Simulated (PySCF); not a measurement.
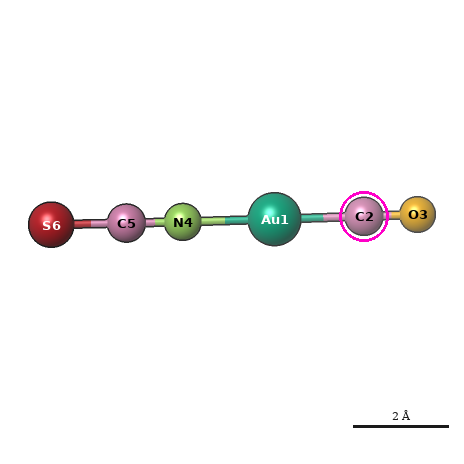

Orthographic view. Atoms fade into the background with distance from the viewer. Charge 0, singlet. The computed structure is the end point of a PBE0-D3(BJ)/def2-SVP optimisation. No frequency run is at hand to confirm it as a minimum.

**Name the neighbours of the circled atom.**

The circled atom is C2; it is bonded to Au1, O3.

**Which two atoms are farthest apart in space?**

O3 and S6, 7.74 Å.

**What is the shortest path along bonds from the circled atom to C5?**

C2–Au1–N4–C5, 3 bonds; through space the two are 5.02 Å apart.

Run time: the PBE0-D3(BJ)/def2-SVP geometry optimisation behind this (6 atoms in its input) took 34 s of wall time on one thread (processor not recorded).
